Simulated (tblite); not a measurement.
# C₅H₂FN₂ (charge −1): molecular dynamics

C₅H₂FN₂, charge −1, SMILES N#Cc1cc[n-]c1F, computed with GFN2-xTB Langevin dynamics, gas phase (tblite 0.8.0).

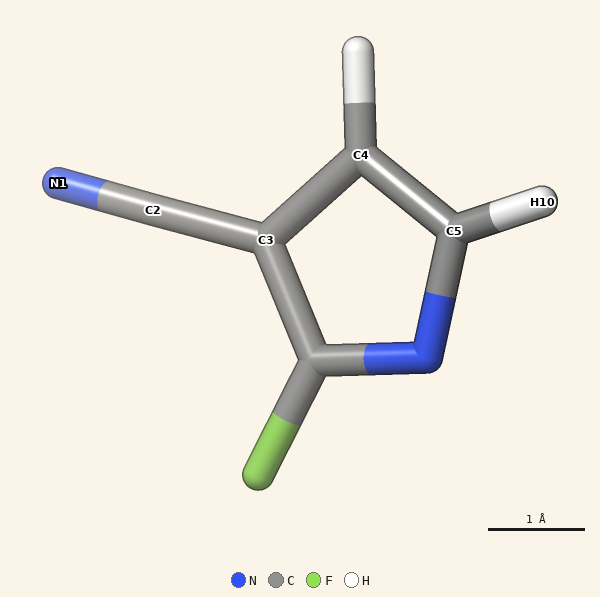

Figure 1. The input geometry (stick view, seen at an oblique angle; atoms are numbered from 1 in the order of the input). Bond lengths as drawn: C–C 1.37 to 1.42 Å, C–F 1.36 Å, C–H 1.08 Å and C–N 1.16 to 1.36 Å.

### Input file
```
{"job": {"kind": "md", "xc": "GFN2-xTB", "basis": "xTB", "temperature": 300, "steps": 2000, "every": 50}, "charge": -1, "multiplicity": 1}
N      3.088457    -0.571702     0.435401
C      1.969508    -0.330595     0.259391
C      0.632252    -0.056144     0.058070
C     -0.487359    -0.895084     0.328324
C     -1.594905    -0.172816    -0.033903
N     -1.276331     1.060812    -0.514972
C      0.039981     1.109061    -0.452169
F      0.715794     2.221404    -0.861080
H     -0.447616    -1.891938     0.735689
H     -2.630899    -0.468343     0.022722
```

The first line tells a small driver script what to run in tblite; the rest is the geometry in Å.

Run on 1 CPU thread, shared host.

Command:
```bash
OMP_NUM_THREADS=1 python <driver script> task.json out
```

### Log
```
t/fs     T/K      E/eV
    0.0   254.2   -611.97539
   25.0   220.0   -611.78446
   50.0   209.7   -611.64535
   75.0   238.3   -611.57992
  100.0   210.0   -611.54117
  125.0   279.4   -611.70028
  150.0   226.7   -611.61330
  175.0   172.1   -611.55234
  200.0   252.8   -611.53540
  225.0   285.5   -611.34454
  250.0   415.3   -611.49606
  275.0   190.8   -611.42548
  300.0   435.7   -611.70599
  325.0   429.8   -611.69901
  350.0   454.1   -611.55229
  375.0   287.2   -611.53326
  400.0   231.0   -611.32592
  425.0   371.3   -611.46800
  450.0   328.0   -611.59570
  475.0   509.3   -611.61734
  500.0   390.9   -611.26700
  525.0   634.6   -611.49197
  550.0   487.3   -611.22388
  575.0   396.0   -611.16633
  600.0   519.9   -611.38481
  625.0   507.6   -611.47867
  650.0   386.9   -611.65863
  675.0   296.1   -611.63552
  700.0   237.9   -611.55060
  725.0   386.0   -611.63974
  750.0   334.6   -611.61772
  775.0   307.5   -611.68014
  800.0   416.7   -611.65972
  825.0   334.0   -611.62260
  850.0   318.1   -611.47224
  875.0   402.8   -611.47585
  900.0   401.0   -611.41300
  925.0   333.1   -611.35150
  950.0   335.0   -611.44180
  975.0   435.2   -611.63669
 1000.0   363.1   -611.59672
```

### Trajectory as extended XYZ (Å, eV, eV/Å), 20 of the 41 frames kept, from step=0 to step=40
```
10
Properties=species:S:1:pos:R:3:forces:R:3 step=0 time_fs=0.0 energy=-611.97539 temperature=254.2
N     3.0885   -0.5717    0.4354   -0.0055  -0.0007  -0.0047
C     1.9695   -0.3306    0.2594   -0.0008   0.0018   0.0015
C     0.6323   -0.0561    0.0581    0.0019   0.0036   0.0013
C    -0.4874   -0.8951    0.3283    0.0035  -0.0019   0.0038
C    -1.5949   -0.1728   -0.0339   -0.0005   0.0006  -0.0008
N    -1.2763    1.0608   -0.5150    0.0026   0.0011  -0.0003
C     0.0400    1.1091   -0.4522    0.0007   0.0030   0.0002
F     0.7158    2.2214   -0.8611    0.0019  -0.0008  -0.0004
H    -0.4476   -1.8919    0.7357   -0.0034  -0.0022   0.0010
H    -2.6309   -0.4683    0.0227   -0.0004  -0.0044  -0.0017
10
Properties=species:S:1:pos:R:3:forces:R:3 step=2 time_fs=50.0 energy=-611.64535 temperature=209.7
N     3.0665   -0.5634    0.4018    1.0473  -0.2812   0.2247
C     1.9487   -0.3442    0.2418   -0.3082   0.1847  -0.2796
C     0.6349   -0.0663    0.0007   -0.4911  -0.7519   0.9675
C    -0.5113   -0.8421    0.4265    2.5566  -0.9370  -0.6074
C    -1.5875   -0.1491    0.0611   -0.0178   1.1832  -0.5058
N    -1.2393    1.0710   -0.4850   -3.4417  -0.0286   0.2584
C     0.0268    1.0842   -0.4610    2.8079   1.2337  -0.7080
F     0.7276    2.1932   -0.9359   -0.3906  -0.5218   0.1927
H    -0.4192   -1.8867    0.6429   -0.1704  -0.2256   0.5556
H    -2.5479   -0.5121    0.2360   -1.5920   0.1445  -0.0981
10
Properties=species:S:1:pos:R:3:forces:R:3 step=4 time_fs=100.0 energy=-611.54117 temperature=210.0
N     3.0614   -0.6656    0.3080    0.6805   0.0919   0.1220
C     1.9690   -0.3218    0.1661   -0.8349  -0.6350  -0.2795
C     0.6169   -0.1103   -0.0328    0.3050   0.6873   0.5048
C    -0.5211   -0.8572    0.4618    2.9026  -1.5520  -0.5004
C    -1.5516   -0.0749    0.2293   -3.5904   2.8969  -1.2528
N    -1.2715    1.1905   -0.3886    1.2093  -2.7323   1.6893
C     0.0631    1.1090   -0.4413   -1.4816  -0.0471  -0.3990
F     0.7218    2.1268   -1.0178    0.6729   0.5188  -0.1942
H    -0.4084   -1.9385    0.6579   -0.4697   0.8847   0.3653
H    -2.6247   -0.2487    0.4200    0.6062  -0.1131  -0.0556
10
Properties=species:S:1:pos:R:3:forces:R:3 step=6 time_fs=150.0 energy=-611.61330 temperature=226.7
N     3.0530   -0.6509    0.1630    0.7194  -0.1964   0.1051
C     1.9267   -0.4035    0.1493    0.9176  -0.3559   0.0127
C     0.6177   -0.1021    0.0589   -1.3766  -0.3349   0.8357
C    -0.5611   -0.7922    0.5022    0.9966  -0.3852   0.0509
C    -1.5768    0.0083    0.1523   -0.9219   0.1098   0.0370
N    -1.2599    1.1575   -0.4324    2.5352   0.6629  -0.0216
C     0.0905    1.0816   -0.3921   -1.6444   1.3559  -1.3754
F     0.7820    2.0907   -0.9491    0.6820   0.6098  -0.2905
H    -0.6824   -1.6900    1.0510    0.3330  -0.7034   0.1665
H    -2.5847   -0.1082    0.3069   -2.2409  -0.7627   0.4797
10
Properties=species:S:1:pos:R:3:forces:R:3 step=8 time_fs=200.0 energy=-611.53540 temperature=252.8
N     3.0008   -0.7501    0.2289    1.1749  -0.5071   0.1132
C     1.8978   -0.4302    0.2013    0.6390   0.2796  -0.0075
C     0.6251    0.0110    0.1302   -0.6418  -2.1480   0.7596
C    -0.5125   -0.7931    0.4736   -0.1714  -0.1650   0.6455
C    -1.5970   -0.0399    0.0652   -1.6724   0.1841   1.4722
N    -1.2345    1.1723   -0.4645    0.4819  -0.9993   0.3581
C     0.0984    1.1230   -0.4090   -2.0700   1.4786  -1.0835
F     0.7827    2.1086   -0.9756    0.9353   1.2252  -0.5033
H    -0.3916   -1.7257    1.0784   -0.5664   0.8308  -0.8418
H    -2.7076   -0.1455    0.3984    1.8907  -0.1790  -0.9126
10
Properties=species:S:1:pos:R:3:forces:R:3 step=11 time_fs=275.0 energy=-611.42548 temperature=190.8
N     3.1375   -0.4452    0.4715    0.1526  -0.1348  -0.0717
C     2.0162   -0.2903    0.2466   -2.0270   0.5505  -0.1150
C     0.6233   -0.0212    0.0713    0.2643  -2.1811   0.4748
C    -0.4981   -0.8713    0.4208   -2.0848   1.0308  -0.0574
C    -1.6762   -0.1065    0.1178    2.7571  -1.8847   0.0647
N    -1.3302    1.0487   -0.4855   -0.3919   0.9900  -0.6332
C    -0.0122    1.0612   -0.5427    0.8879   0.0443   0.5942
F     0.8038    2.0664   -1.0237   -0.9154   0.2135  -0.1085
H    -0.7272   -1.8669    0.8370    1.2669   0.5579  -0.0721
H    -2.6565   -0.5736    0.1804    0.0903   0.8136  -0.0757
10
Properties=species:S:1:pos:R:3:forces:R:3 step=13 time_fs=325.0 energy=-611.69901 temperature=429.8
N     3.1283   -0.4936    0.5507   -1.0140   0.1867  -0.2390
C     2.0015   -0.2929    0.3242    0.2148  -0.0864   0.0780
C     0.6410   -0.0493    0.1144    0.6461   0.8243  -1.1715
C    -0.4587   -0.8489    0.5438   -0.0676   1.6599   0.0262
C    -1.5981   -0.1287    0.1926    0.6156   0.0064  -0.1067
N    -1.2767    0.9865   -0.5303   -0.0179  -0.1300  -0.1393
C     0.0473    1.0273   -0.6339   -0.2822  -0.2917   1.0465
F     0.6322    2.1577   -1.2247   -0.2331  -1.2461   0.4838
H    -0.2603   -1.6166    1.2468   -0.4575  -0.7718   0.2223
H    -2.6549   -0.2989    0.4247    0.5959  -0.1513  -0.2004
10
Properties=species:S:1:pos:R:3:forces:R:3 step=15 time_fs=375.0 energy=-611.53326 temperature=287.2
N     3.1020   -0.4543    0.5452   -1.5595   0.6076  -0.3589
C     1.9837   -0.1421    0.3797    1.9245  -0.7486   0.7842
C     0.6343    0.1154    0.2866    1.4629  -0.2259  -0.9145
C    -0.4133   -0.7240    0.6882   -0.4766  -1.3587   2.3496
C    -1.5511   -0.2304    0.1374   -0.1400   1.3771   0.1285
N    -1.2844    0.8475   -0.6344    0.8582   0.8103  -0.9353
C     0.0518    1.0098   -0.6060   -1.9097   0.5518  -0.5048
F     0.6155    2.0198   -1.3829   -0.1447  -0.8173   0.7277
H    -0.4464   -1.4650    1.5327    0.5209   0.5726  -1.0789
H    -2.5545   -0.2815    0.4900   -0.5361  -0.7689  -0.1975
10
Properties=species:S:1:pos:R:3:forces:R:3 step=17 time_fs=425.0 energy=-611.46800 temperature=371.3
N     3.1736   -0.3213    0.6156   -0.7031   0.1414  -0.8563
C     2.0842   -0.1281    0.2448   -1.3478   0.2203   1.5083
C     0.6684    0.0953    0.1996    1.5256  -0.1512  -0.7182
C    -0.3810   -0.7284    0.7314    1.3883  -0.3906   0.8086
C    -1.5330   -0.3059    0.1774   -0.4898   2.3243  -0.0816
N    -1.3258    0.8218   -0.6057   -0.4299  -0.0830  -0.1059
C    -0.0293    1.0567   -0.5946   -0.4368  -2.4183   0.8713
F     0.5177    1.9699   -1.3862    0.5198   0.9071  -0.5338
H    -0.3263   -1.4484    1.5529    0.3406   0.0516  -0.5783
H    -2.5174   -0.3898    0.5927   -0.3670  -0.6019  -0.3141
10
Properties=species:S:1:pos:R:3:forces:R:3 step=19 time_fs=475.0 energy=-611.61734 temperature=509.3
N     3.2268   -0.1353    0.4954   -1.8901   0.4616  -0.0387
C     2.0636    0.0026    0.3836    1.3554  -0.8206  -0.1942
C     0.6918    0.0134    0.1800   -0.1024   1.5212  -1.5153
C    -0.3212   -0.8536    0.6682    0.0169   1.2370  -0.1705
C    -1.5479   -0.2952    0.2807    2.1558  -0.3614  -0.2145
N    -1.3336    0.8064   -0.5401   -1.1558  -0.9375   0.4742
C    -0.0402    0.9728   -0.6441    0.2780  -1.6677   1.9137
F     0.4391    1.9720   -1.3986    0.4451   0.4011  -0.1998
H     0.0349   -1.6871    1.2461   -0.7969  -0.2746   0.2758
H    -2.4851   -0.7539    0.5372   -0.3059   0.4411  -0.3306
10
Properties=species:S:1:pos:R:3:forces:R:3 step=21 time_fs=525.0 energy=-611.49197 temperature=634.6
N     3.1572    0.1250    0.3878    1.8453   0.1597   0.1319
C     2.0227    0.0633    0.2486   -0.2934  -0.4438   0.1718
C     0.6781   -0.0413    0.1338   -0.2392   2.0247  -1.1215
C    -0.2596   -0.8657    0.7231   -0.2938  -1.0481   0.6089
C    -1.4743   -0.3292    0.3754   -1.1348  -2.3498  -0.5281
N    -1.3820    0.6934   -0.4721    0.1626   1.8144  -1.0722
C    -0.0886    0.9474   -0.5984    0.5595  -1.3148   0.8038
F     0.5080    1.9268   -1.3666   -0.7304  -0.3269   0.3911
H    -0.1016   -1.8004    1.2668    0.0797   0.5494  -0.0496
H    -2.3581   -0.9897    0.2873    0.0445   0.9351   0.6639
10
Properties=species:S:1:pos:R:3:forces:R:3 step=23 time_fs=575.0 energy=-611.16633 temperature=396.0
N     3.2800    0.0366    0.1811    0.4962  -0.1727   0.1174
C     2.1281    0.0104    0.2581   -0.4106   0.4428  -0.0935
C     0.7578    0.0731    0.2234   -2.3359   0.7466   0.0508
C    -0.2425   -0.7066    0.9158   -0.2811   0.4378  -0.2004
C    -1.4869   -0.3174    0.4401   -1.8523  -2.2322  -1.5719
N    -1.3883    0.5820   -0.5636    1.3968   1.0431   0.1790
C    -0.0953    0.9129   -0.5886   -0.0237  -1.0294   0.0004
F     0.3159    1.9193   -1.4093    0.1970  -0.1233  -0.0606
H    -0.1218   -1.2371    1.8312    0.4010  -0.6634   0.1424
H    -2.5179   -0.9786    0.2633    2.4125   1.5506   1.4367
10
Properties=species:S:1:pos:R:3:forces:R:3 step=25 time_fs=625.0 energy=-611.47867 temperature=507.6
N     3.2927   -0.2346    0.1616   -2.2521   0.8233  -0.1424
C     2.1501    0.0539    0.1190    1.5594  -0.6478   0.0998
C     0.7604    0.1685    0.1202    1.4811   1.5055  -0.8672
C    -0.0743   -0.6171    0.8725   -0.7395  -2.5769   1.8276
C    -1.3889   -0.4653    0.5405    2.3895   3.6650  -2.0982
N    -1.4246    0.6646   -0.3775   -0.3331  -2.0393   1.1739
C    -0.1623    0.9619   -0.5724   -0.3062   0.3886  -0.6598
F     0.1487    1.9800   -1.4425    0.0402  -0.1875   0.1569
H     0.3272   -1.2938    1.6183   -0.1692  -0.3279  -0.0319
H    -2.2080   -0.9659    0.8966   -1.6701  -0.6031   0.5411
10
Properties=species:S:1:pos:R:3:forces:R:3 step=27 time_fs=675.0 energy=-611.63552 temperature=296.1
N     3.3067   -0.1564   -0.0853    1.1858   0.1535  -0.0072
C     2.1731    0.0154   -0.0583   -3.7135  -0.6056  -0.1166
C     0.7228   -0.0042   -0.0030    2.3657   0.9525  -0.5818
C    -0.0867   -0.8001    0.8467    1.3069  -1.0773   0.6396
C    -1.3233   -0.2973    0.7483   -2.4201   1.5751   0.3672
N    -1.3991    0.8352   -0.0727   -0.6202  -1.3818   0.6137
C    -0.1910    0.9492   -0.5472    1.2117  -0.3219   0.4096
F     0.1200    1.9448   -1.4424    0.0241  -0.2923   0.2616
H     0.1950   -1.6758    1.4768   -0.0074   0.8737  -0.6975
H    -2.1975   -0.5491    1.3971    0.6671   0.1241  -0.8886
10
Properties=species:S:1:pos:R:3:forces:R:3 step=29 time_fs=725.0 energy=-611.63974 temperature=386.0
N     3.2244    0.0150   -0.3010   -2.7408  -0.3852  -0.0029
C     2.0476   -0.0867   -0.2098    3.6027   0.0954   0.1534
C     0.7077   -0.0940    0.0220   -0.1969   1.2714  -0.4156
C    -0.1294   -0.7633    0.9092   -0.0318  -1.6049   0.8007
C    -1.3684   -0.2172    0.8207   -0.4784   0.8696   0.1842
N    -1.3352    0.8699    0.0102   -2.5081   0.7739  -0.0465
C    -0.1460    0.9457   -0.4247    2.5670   0.1446  -1.9174
F     0.2584    1.8292   -1.4251   -0.4526  -0.1803   0.6705
H     0.1513   -1.6117    1.4928    0.1182  -0.4331   0.2696
H    -2.3121   -0.3421    1.3177    0.1207  -0.5514   0.3040
10
Properties=species:S:1:pos:R:3:forces:R:3 step=32 time_fs=800.0 energy=-611.65972 temperature=416.7
N     3.1133   -0.4172   -0.7523   -0.4037   0.2029   0.3563
C     2.0732   -0.1644   -0.2977    0.0266  -0.1632  -0.2277
C     0.7857    0.0816    0.1580    0.0014   0.4153  -0.9822
C     0.0296   -0.5837    1.1361   -1.4415   0.9067   0.7636
C    -1.2673   -0.0349    1.0539    0.7343   0.3357   0.9276
N    -1.3580    0.9215    0.0499   -0.9833  -0.8483   1.5796
C    -0.1690    0.9700   -0.4397    1.6204  -0.8519  -0.1551
F     0.1107    1.7657   -1.4882    0.1618   0.4382  -0.5600
H     0.4067   -1.1814    1.9593   -0.1208  -0.1587  -0.4036
H    -1.9990   -0.0495    1.9032    0.4047  -0.2767  -1.2986
10
Properties=species:S:1:pos:R:3:forces:R:3 step=34 time_fs=850.0 energy=-611.47224 temperature=318.1
N     3.0371   -0.5554   -0.9428   -1.6860   0.2181   0.2998
C     1.9662   -0.3033   -0.5304    2.5159  -0.2724  -0.0050
C     0.8248    0.0851    0.1121   -0.6808   1.0005  -1.4453
C     0.1602   -0.4133    1.2295   -1.3538  -0.3538   0.5105
C    -1.1320    0.0728    1.2785    2.1511   1.7375  -1.6952
N    -1.2452    1.0250    0.2964    0.3240   0.0293  -1.1325
C    -0.1066    1.0092   -0.4363   -1.9559  -1.7866   3.2699
F    -0.0948    1.6637   -1.5586    0.5269   1.2900  -1.9668
H     0.5531   -1.0970    1.8957    0.8049  -1.3736   1.1515
H    -1.9190    0.0690    1.9620   -0.6464  -0.4890   1.0131
10
Properties=species:S:1:pos:R:3:forces:R:3 step=36 time_fs=900.0 energy=-611.41300 temperature=401.0
N     2.9330   -0.4226   -1.0137    1.9961  -0.3671  -0.8584
C     1.9403   -0.3366   -0.4554   -0.9705   0.0315   0.0771
C     0.7148   -0.0852    0.0797    0.1693   1.4093  -2.8836
C     0.2021   -0.3927    1.2826   -1.7836  -1.0361   4.8420
C    -0.9523    0.3594    1.4062   -1.3291   0.3800   1.1765
N    -1.2198    1.1486    0.3468    1.5408  -0.7550  -1.7191
C    -0.2153    0.8415   -0.5257   -0.5780  -0.6125   3.2095
F    -0.0307    1.4910   -1.6583    0.0704   0.6031  -1.3266
H     0.5356   -1.0283    2.1867   -0.0939   0.7877  -1.8642
H    -1.6969    0.4584    2.2420    0.9783  -0.4409  -0.6531
10
Properties=species:S:1:pos:R:3:forces:R:3 step=38 time_fs=950.0 energy=-611.44180 temperature=335.0
N     2.8438   -0.4819   -1.1700    2.0413  -0.3625  -0.8871
C     2.0135   -0.1860   -0.4383   -0.9188  -0.2274  -0.3563
C     0.8101    0.0661    0.1204   -1.8388   1.4242  -0.8539
C     0.2935   -0.3723    1.3334   -2.4162   2.2779   0.2120
C    -0.9453    0.3197    1.4881    1.1963  -0.5620  -0.9358
N    -1.2585    1.0476    0.3452    0.4021  -0.4711   0.5969
C    -0.2307    0.9114   -0.4760    1.1972  -2.0971   3.2145
F    -0.1174    1.3846   -1.6884   -0.2602   1.0181  -1.6941
H     0.8917   -0.9192    1.9856    0.2839  -0.8355   1.2225
H    -1.6300    0.3394    2.3411    0.3132  -0.1646  -0.5187
10
Properties=species:S:1:pos:R:3:forces:R:3 step=40 time_fs=1000.0 energy=-611.59672 temperature=363.1
N     2.9790   -0.5734   -1.0311    0.6616  -0.3471  -0.6117
C     1.9835   -0.1882   -0.5962    0.3325   0.4422   0.4417
C     0.8937    0.2643    0.0826   -1.4712   0.8346  -1.3432
C     0.4542   -0.1641    1.3251    0.0695  -1.2502   3.0495
C    -0.8643    0.1873    1.4995    0.4344   0.5653  -2.1487
N    -1.3189    0.8344    0.3290   -0.7702  -0.2814   1.7597
C    -0.2991    0.9002   -0.4616    1.9724  -1.3776   1.0110
F    -0.3295    1.4524   -1.6740   -0.2491   0.4718  -0.8410
H     1.0469   -0.6794    2.1666   -0.6625   0.6892  -1.5264
H    -1.5176   -0.1160    2.2834   -0.3174   0.2532   0.2090
```

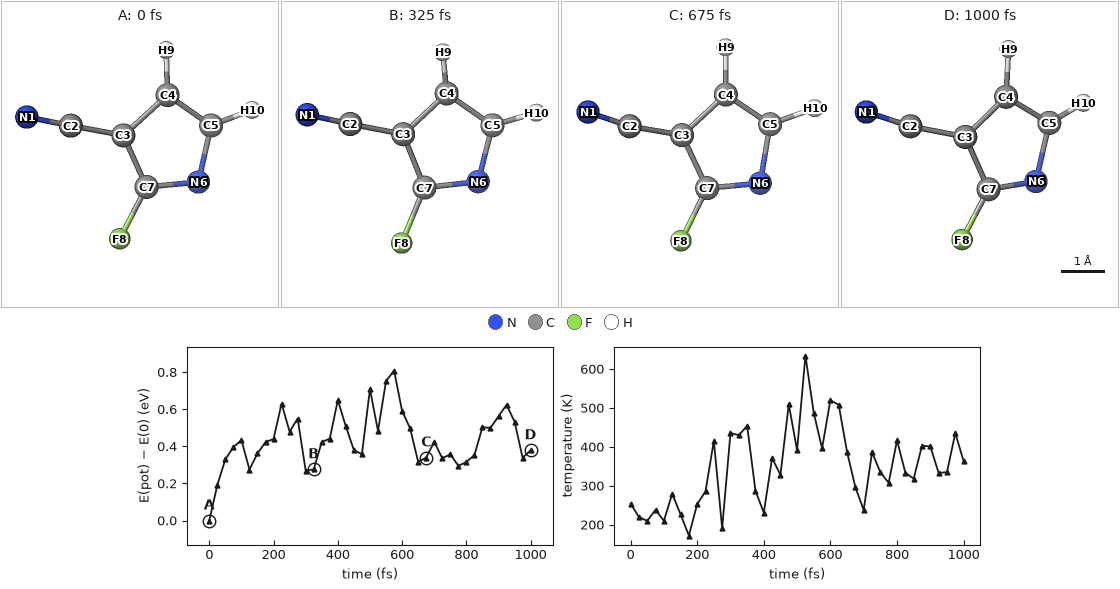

Figure 2. Frames of the molecular dynamics (ball-and-stick, seen at a tilt) above the curves, on which the letters mark them. The trajectory kept here has 41 frames over 1000 fs. The temperature starts at 254 K, ranges from 172 to 635 K and averages 392 K over the second half. The potential energy ends 0.379 eV above its first value. After an unweighted best fit of the last frame on the first, the root-mean-square displacement is 0.15 Å, and H10 has moved furthest (0.26 Å).

### Key numbers

```tsv
quantity	value
outcome	finished
mean temperature over the second half	392 K
trajectory	41 frames kept, 1000 fs
wall time	35 s
peak memory	0.18 GiB
```
